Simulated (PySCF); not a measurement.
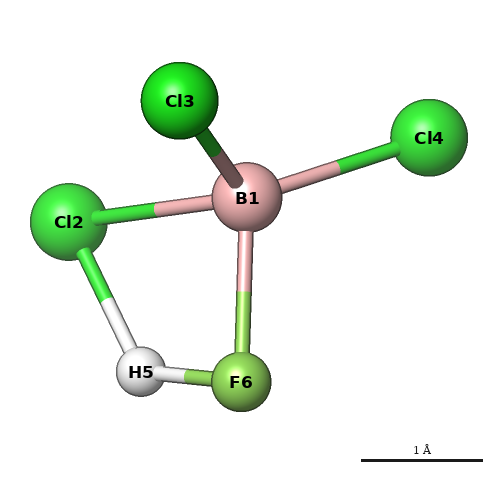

The view is orthographic, and the bar gives the scale. The geometry was computed by a saddle-point search with PBE0-D4/def2-TZVP.

Give an XYZ file in the frame of the picture: x to the right, y up, z towards the viewer, origin at the mean of the atomic positions.

```xyz
6
BCl3FH
B    0.24   0.31   0.18
Cl  -1.24   0.11  -1.17
Cl  -0.32   1.12   1.64
Cl   1.75   0.81  -0.57
H   -0.64  -1.13  -0.44
F    0.19  -1.22   0.35
```

Timing: the run behind this (6 atoms in its input) needed 37 s of wall time on 4 threads of Arm Neoverse V2. The host was shared with other jobs.
